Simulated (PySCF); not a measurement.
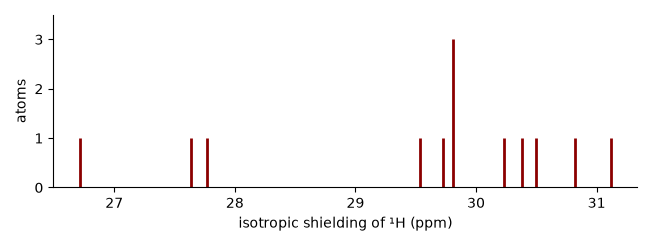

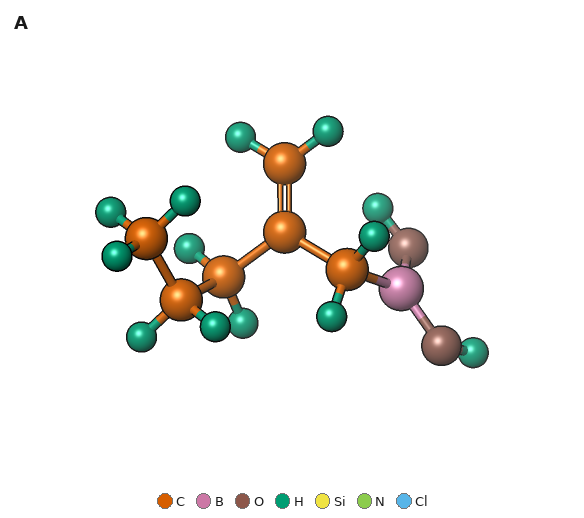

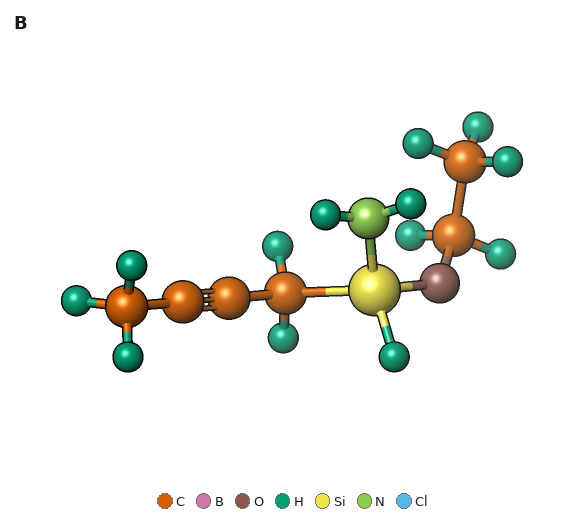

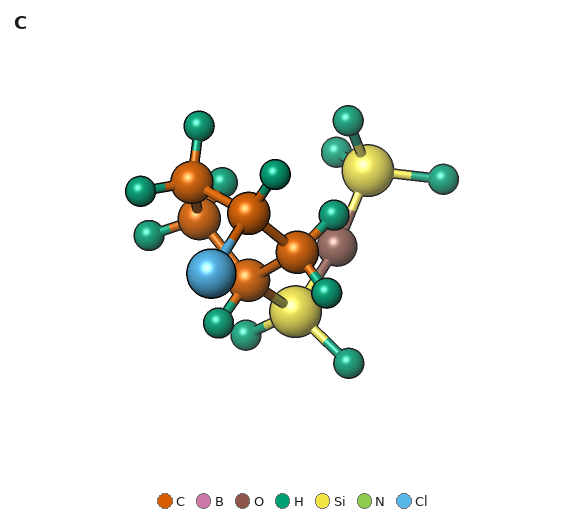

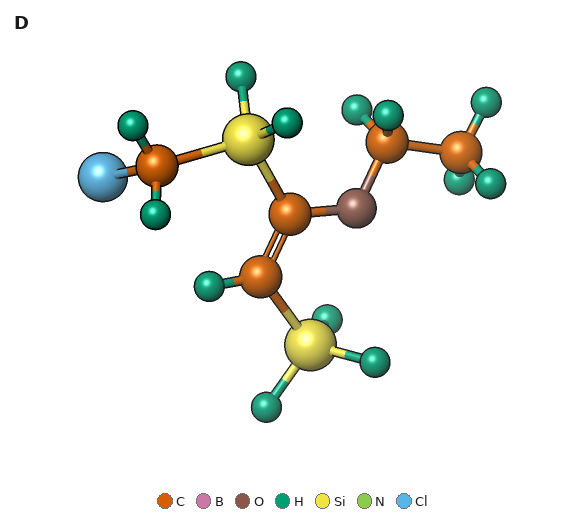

The sticks are computed shieldings of one of the molecules, for one fixed geometry (GFN2-xTB) with near-equal lines merged to their mean. Low shielding means a high chemical shift. Method: GIAO PBE0/pcSseg-1 NMR shielding, non-relativistic, gas phase (PySCF 2.14.0).

Question: Which molecule gives this pattern?

Answer: B, `CC#CC[Si@H](N)OCC`. Its 13 H atoms give lines at 26.71, 27.64, 27.77, 29.54, 29.72, 29.81 (3 atoms), 30.23, 30.39, 30.50, 30.82, 31.12 ppm.

The geometry is semi-empirical. Around B, Si such bond lengths and angles can be off by a tenth of an ångström or more and by several degrees, and values that hang on the shape move with them.

Cost: 4 timed runs behind this (PBE0/pcSseg-1 NMR shielding; inputs of 22 atoms) took 94 s to 1.9 min of wall time each, on one thread of Arm Neoverse N1. The hosts were shared with other jobs.
